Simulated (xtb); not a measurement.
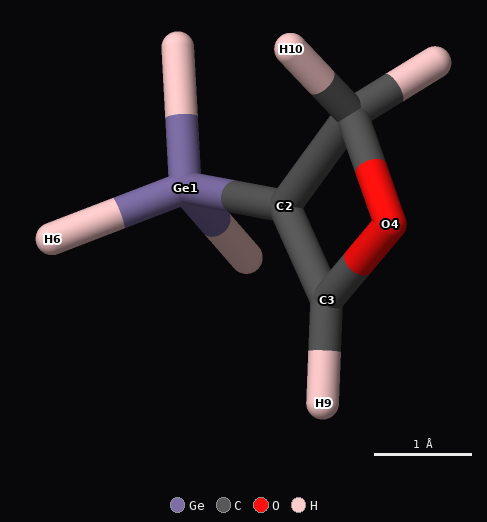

**Figure 1.** The input geometry (stick view, seen at a tilt; atoms are numbered from 1 in the order of the input). Sticks mark near contacts. Bond lengths as drawn: C–C 1.34 to 1.51 Å, C–Ge 1.92 Å, C–H 1.07 to 1.09 Å, C–O 1.37 to 1.44 Å and Ge–H 1.49 Å.

Geometry relaxation of C3H6GeO (part 1 of 3)

The run: geometry relaxation of C3H6GeO, SMILES [GeH3][C]1=COC1. Method and program: GFN1-xTB (xtb 6.7.1).

The geometry comes from this level: GFN2-xTB.

The input (input.xyz):
```
11

Ge    -1.671890     0.206830    -0.559990
C      0.078330     0.002780     0.199170
C      0.666550     0.004890     1.406680
O      1.955280    -0.216430     0.991360
C      1.460930    -0.243350    -0.361800
H     -2.252070     1.543280    -0.234340
H     -1.560900     0.076370    -2.041390
H     -2.609470    -0.838010    -0.053490
H      0.403650     0.119100     2.441290
H      1.895950     0.556550    -0.959070
H      1.633640    -1.212010    -0.828400
```

Hardware: 1 thread of Intel Xeon @ 2.50GHz (Skylake/Cascade Lake), 189 GiB of memory available, shared host.

Run as:
```bash
xtb input.xyz --gfn 1 --chrg 0 -u 0 -o vtight > xtb.out
```

Output:
```
* xtb version 6.7.1
   ID    Z sym.   atoms
    1   32 Ge     1
    2    6 C      2, 3, 5
    3    8 O      4
    4    1 H      6-11

           -------------------------------------------------
          |                Calculation Setup                |
           -------------------------------------------------

          program call               : xtb input.xyz --gfn 1 --chrg 0 -u 0 -o vtight
          coordinate file            : input.xyz
          omp threads                :                     1

           -------------------------------------------------
          |                 G F N 1 - x T B                 |
           -------------------------------------------------

      * Hamiltonian:
        H0-scaling (s, p, d)           1.850000    2.250000    2.000000
        zeta-weighting                 0.000000
      * Dispersion:
        s8                             2.400000
        a1                             0.630000
        a2                             5.000000
        s9                             0.000000
      * Repulsion:
        kExp                           1.500000
        rExp                           1.000000
      * Coulomb:
        alpha                          2.000000
        third order                    atomic
        anisotropic                    false
      * Halogen bond correction:
        rad-scale                      1.300000
        damping                        0.440000

          ...................................................
          :                      SETUP                      :
          :.................................................:
          :  # basis functions                  38          :
          :  # atomic orbitals                  37          :
          :  # shells                           23          :
          :  # electrons                        28          :
          :  # halogen bonds                     0          :
          :  max. iterations                   250          :
          :  Hamiltonian                  GFN1-xTB          :
          :  restarted?                      false          :
          :  GBSA solvation                  false          :
          :  PC potential                    false          :
          :  electronic temp.          300.0000000     K    :
          :  accuracy                    1.0000000          :
          :  -> integral cutoff          0.2500000E+02      :
          :  -> integral neglect         0.1000000E-07      :
          :  -> SCF convergence          0.1000000E-05 Eh   :
          :  -> wf. convergence          0.2000000E-04 e    :
          :  Broyden damping             0.4000000          :
          :  net charge                          0          :
          :  unpaired electrons                  0          :
          ...................................................

 iter      E             dE          RMSdq      gap      omega  full diag
   1    -15.9070740 -0.159071E+02  0.767E+00    4.73       0.0  T
   2    -16.0116412 -0.104567E+00  0.432E+00    3.92       1.0  T
   3    -15.9893483  0.222928E-01  0.193E+00    4.52       1.0  T
   4    -16.0190985 -0.297502E-01  0.645E-01    4.19       1.0  T
   5    -16.0279048 -0.880625E-02  0.107E-01    4.37       1.0  T
   6    -16.0279866 -0.817952E-04  0.490E-02    4.37       1.0  T
   7    -16.0279889 -0.235391E-05  0.119E-02    4.36       2.5  T
   8    -16.0279894 -0.449248E-06  0.301E-03    4.36      10.0  T
   9    -16.0279894 -0.866875E-07  0.130E-03    4.36      23.1  T
  10    -16.0279895 -0.404365E-08  0.212E-04    4.36     142.5  T
  11    -16.0279895 -0.220361E-09  0.764E-05    4.36     394.9  T
  12    -16.0279895 -0.406821E-10  0.431E-06    4.36    6987.9  T

   *** convergence criteria satisfied after 12 iterations ***

         #    Occupation            Energy/Eh            Energy/eV
      -------------------------------------------------------------
         1        2.0000           -0.8157076             -22.1965
       ...           ...                  ...                  ...
         8        2.0000           -0.5637241             -15.3397
         9        2.0000           -0.5119216             -13.9301
        10        2.0000           -0.5039549             -13.7133
        11        2.0000           -0.4899020             -13.3309
        12        2.0000           -0.4823846             -13.1264
        13        2.0000           -0.4661816             -12.6854
        14        2.0000           -0.4352353             -11.8434 (HOMO)
        15                         -0.2748643              -7.4794 (LUMO)
        16                         -0.2503207              -6.8116
        17                         -0.2331077              -6.3432
        18                         -0.2044758              -5.5641
        19                         -0.1913011              -5.2056
       ...                                ...                  ...
        37                          0.7042740              19.1643
      -------------------------------------------------------------
                  HL-Gap            0.1603710 Eh            4.3639 eV
             Fermi-level           -0.3550498 Eh           -9.6614 eV

 SCC (total)                   0 d,  0 h,  0 min,  0.032 sec
 SCC setup                      ...        0 min,  0.000 sec (  0.551%)
 Dispersion                     ...        0 min,  0.000 sec (  0.243%)
 classical contributions        ...        0 min,  0.000 sec (  0.101%)
 integral evaluation            ...        0 min,  0.006 sec ( 19.519%)
 iterations                     ...        0 min,  0.010 sec ( 29.708%)
 molecular gradient             ...        0 min,  0.015 sec ( 47.800%)
 printout                       ...        0 min,  0.001 sec (  1.976%)

         :::::::::::::::::::::::::::::::::::::::::::::::::::::
         ::                     SUMMARY                     ::
         :::::::::::::::::::::::::::::::::::::::::::::::::::::
         :: total energy             -15.869537635976 Eh    ::
         :: gradient norm              0.019816389881 Eh/a0 ::
         :: HOMO-LUMO gap              4.363918343908 eV    ::
         ::.................................................::
         :: SCC energy               -16.027989453796 Eh    ::
         :: -> electrostatic           0.055769189052 Eh    ::
         :: repulsion energy           0.161897778862 Eh    ::
         :: dispersion energy         -0.003445961042 Eh    ::
         :: halogen bond corr.         0.000000000000 Eh    ::
         :: add. restraining           0.000000000000 Eh    ::
         :: total charge               0.000000000000 e     ::
         :::::::::::::::::::::::::::::::::::::::::::::::::::::

      -----------------------------------------------------------
     |                   =====================                   |
     |                        A N C O P T                        |
     |                   =====================                   |
     |               Approximate Normal Coordinate               |
     |                Rational Function Optimizer                |
      -----------------------------------------------------------
      -----------------------------------------------------------
     |                   =====================                   |
     |                        A N C O P T                        |
     |                   =====================                   |
     |               Approximate Normal Coordinate               |
     |                Rational Function Optimizer                |
      -----------------------------------------------------------

          ...................................................
          :                      SETUP                      :
          :.................................................:
          :   optimization level         verytight          :
          :   max. optcycles                   220          :
          :   ANC micro-cycles                  20          :
          :   degrees of freedom                27          :
          :.................................................:
          :   RF solver                   davidson          :
          :   write xtbopt.log                true          :
          :   linear?                        false          :
          :   energy convergence         0.1000000E-06 Eh   :
          :   grad. convergence          0.2000000E-03 Eh/α :
          :   maxmium RF displ.          1.0000000          :
          :   Hlow (freq-cutoff)         0.1000000E-01      :
          :   Hmax (freq-cutoff)         5.0000000          :
          :   S6 in model hess.         20.0000000          :
          ...................................................

generating ANC from exact Hessian ...
Using Lindh-Hessian (1995)
 Shifting diagonal of input Hessian by    8.6946618358518420E-003
 Lowest  eigenvalues of input Hessian
    0.000000    0.000000    0.000000    0.000000    0.000000    0.000000
    0.010000    0.014492    0.015328    0.021709    0.023663    0.024211
    0.029407    0.036235    0.038319    0.096770    0.104382    0.128161
 Highest eigenvalues
    0.896208    1.091332    1.159964    1.473718    1.680231    1.881007

........................................................................
.............................. CYCLE    1 ..............................
........................................................................

 iter      E             dE          RMSdq      gap      omega  full diag
   1    -16.0279895 -0.160280E+02  0.119E-06    4.36       0.0  T
   2    -16.0279895 -0.213163E-13  0.620E-07    4.36   48612.6  T
   3    -16.0279895 -0.177636E-13  0.340E-07    4.36   88611.0  T
     SCC iter.                  ...        0 min,  0.003 sec
     gradient                   ...        0 min,  0.012 sec
 * total energy  :   -15.8695376 Eh     change       -0.5329071E-13 Eh
   gradient norm :     0.0198164 Eh/α   predicted     0.0000000E+00 (-100.00%)
   displ. norm   :     0.0946747 α      lambda       -0.7057693E-03
   maximum displ.:     0.0733847 α      in ANC's #4, #10, #5, ...

........................................................................
.............................. CYCLE    2 ..............................
........................................................................

 iter      E             dE          RMSdq      gap      omega  full diag
   1    -16.0233656 -0.160234E+02  0.384E-02    4.31       0.0  T
   2    -16.0233806 -0.149346E-04  0.264E-02    4.32       1.1  T
   3    -16.0233921 -0.115156E-04  0.112E-02    4.32       2.7  T
   4    -16.0233922 -0.118430E-06  0.279E-03    4.32      10.8  T
   5    -16.0233922 -0.551933E-08  0.845E-04    4.32      35.7  T
   6    -16.0233922 -0.930689E-08  0.134E-04    4.32     225.8  T
   7    -16.0233922 -0.210271E-09  0.393E-05    4.32     767.8  T
     SCC iter.                  ...        0 min,  0.004 sec
     gradient                   ...        0 min,  0.011 sec
 * total energy  :   -15.8699885 Eh     change       -0.4508499E-03 Eh
   gradient norm :     0.0071375 Eh/α   predicted    -0.3560488E-03 ( -21.03%)
   displ. norm   :     0.0400650 α      lambda       -0.1273203E-03
   maximum displ.:     0.0263969 α      in ANC's #10, #4, #2, ...

........................................................................
.............................. CYCLE    3 ..............................
........................................................................

 iter      E             dE          RMSdq      gap      omega  full diag
   1    -16.0216939 -0.160217E+02  0.248E-02    4.29       0.0  T
   2    -16.0216999 -0.609116E-05  0.156E-02    4.30       1.9  T
   3    -16.0217034 -0.344928E-05  0.501E-03    4.30       6.0  T
   4    -16.0217034  0.234058E-08  0.241E-03    4.30      12.5  T
   5    -16.0217034 -0.295184E-07  0.445E-04    4.30      67.7  T
   6    -16.0217034 -0.499719E-08  0.788E-05    4.30     382.7  T
   7    -16.0217034 -0.590568E-10  0.878E-06    4.30    3434.5  T
     SCC iter.                  ...        0 min,  0.004 sec
     gradient                   ...        0 min,  0.012 sec
 * total energy  :   -15.8700569 Eh     change       -0.6844277E-04 Eh
   gradient norm :     0.0019372 Eh/α   predicted    -0.6376221E-04 (  -6.84%)
   displ. norm   :     0.0166176 α      lambda       -0.8813930E-05
   maximum displ.:     0.0082453 α      in ANC's #2, #4, #8, ...

........................................................................
.............................. CYCLE    4 ..............................
........................................................................

 iter      E             dE          RMSdq      gap      omega  full diag
   1    -16.0220425 -0.160220E+02  0.825E-03    4.30       0.0  T
   2    -16.0220432 -0.698855E-06  0.522E-03    4.30       5.8  T
   3    -16.0220436 -0.418324E-06  0.107E-03    4.30      28.3  T
   4    -16.0220436 -0.106338E-08  0.639E-04    4.30      47.2  T
   5    -16.0220436 -0.226077E-08  0.191E-04    4.30     157.6  T
   6    -16.0220436 -0.472347E-09  0.366E-05    4.30     823.2  T
     SCC iter.                  ...        0 min,  0.003 sec
     gradient                   ...        0 min,  0.010 sec
 * total energy  :   -15.8700627 Eh     change       -0.5754707E-05 Eh
   gradient norm :     0.0007777 Eh/α   predicted    -0.4406502E-05 ( -23.43%)
   displ. norm   :     0.0094110 α      lambda       -0.1570800E-05
   maximum displ.:     0.0057943 α      in ANC's #5, #2, #4, ...

........................................................................
.............................. CYCLE    5 ..............................
........................................................................

 iter      E             dE          RMSdq      gap      omega  full diag
   1    -16.0222450 -0.160222E+02  0.242E-03    4.30       0.0  T
   2    -16.0222451 -0.690271E-07  0.161E-03    4.30      18.8  T
   3    -16.0222451 -0.436669E-07  0.503E-04    4.30      60.0  T
   4    -16.0222451 -0.134942E-08  0.173E-04    4.30     174.3  T
   5    -16.0222451 -0.292815E-10  0.675E-05    4.30     446.4  T
     SCC iter.                  ...        0 min,  0.003 sec
     gradient                   ...        0 min,  0.008 sec
 * total energy  :   -15.8700637 Eh     change       -0.1000227E-05 Eh
   gradient norm :     0.0003939 Eh/α   predicted    -0.7855296E-06 ( -21.46%)
   displ. norm   :     0.0033278 α      lambda       -0.2810946E-06
   maximum displ.:     0.0021768 α      in ANC's #2, #8, #1, ...

........................................................................
.............................. CYCLE    6 ..............................
........................................................................

 iter      E             dE          RMSdq      gap      omega  full diag
   1    -16.0221999 -0.160222E+02  0.154E-03    4.30       0.0  T
   2    -16.0222000 -0.209632E-07  0.830E-04    4.30      36.3  T
   3    -16.0222000 -0.751546E-08  0.182E-04    4.30     165.8  T
   4    -16.0222000 -0.220624E-10  0.120E-04    4.30     250.7  T
     SCC iter.                  ...        0 min,  0.001 sec
     gradient                   ...        0 min,  0.007 sec
 * total energy  :   -15.8700639 Eh     change       -0.2629246E-06 Eh
   gradient norm :     0.0001319 Eh/α   predicted    -0.1411732E-06 ( -46.31%)
   displ. norm   :     0.0053418 α      lambda       -0.1457785E-06
   maximum displ.:     0.0042050 α      in ANC's #2, #1, #4, ...

........................................................................
.............................. CYCLE    7 ..............................
........................................................................

 iter      E             dE          RMSdq      gap      omega  full diag
   1    -16.0221376 -0.160221E+02  0.915E-04    4.30       0.0  T
   2    -16.0221376 -0.553475E-08  0.386E-04    4.30      78.1  T
   3    -16.0221376 -0.802469E-09  0.177E-04    4.30     170.4  T
   4    -16.0221376 -0.567013E-11  0.399E-05    4.30     755.5  T
     SCC iter.                  ...        0 min,  0.002 sec
     gradient                   ...        0 min,  0.008 sec
 * total energy  :   -15.8700641 Eh     change       -0.1107666E-06 Eh
   gradient norm :     0.0000918 Eh/α   predicted    -0.7224060E-07 ( -34.78%)
   displ. norm   :     0.0037615 α      lambda       -0.5093410E-07
   maximum displ.:     0.0025987 α      in ANC's #2, #1, #8, ...

........................................................................
.............................. CYCLE    8 ..............................
........................................................................
```

Time and hardware: the xtb run behind this (11 atoms in its input) took 0.25 s of wall time on one thread of Intel Xeon at 2.5 GHz (Skylake/Cascade Lake). The machine was shared with other jobs.
